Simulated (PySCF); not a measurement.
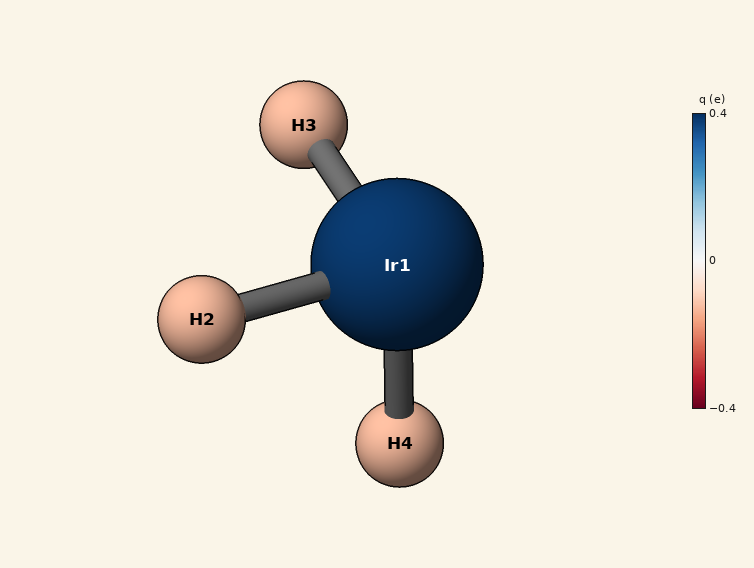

Atoms are coloured by their atomic polar tensor charges. The species is neutral and a spin singlet. The geometry was computed by an optimisation with PBE0/x2c-TZVP (spin-free X2C). Properties computed with RKS-based PBE0, Ir x2c-TZVPall, H x2c-TZVPall; spin-free X2C-1e, Gaussian nucleus; density fitting (PySCF 2.14.0).

Give the atomic polar tensor charges atom by atom.

```csv
atom,value (e)
Ir1,0.38
H2,−0.13
H3,−0.13
H4,−0.13
```

The search tried a few shapes and spins; others may lie lower.

Run time: the PySCF run behind this (4 atoms in its input) took 20 s (wall time) on 4 threads (processor not recorded).
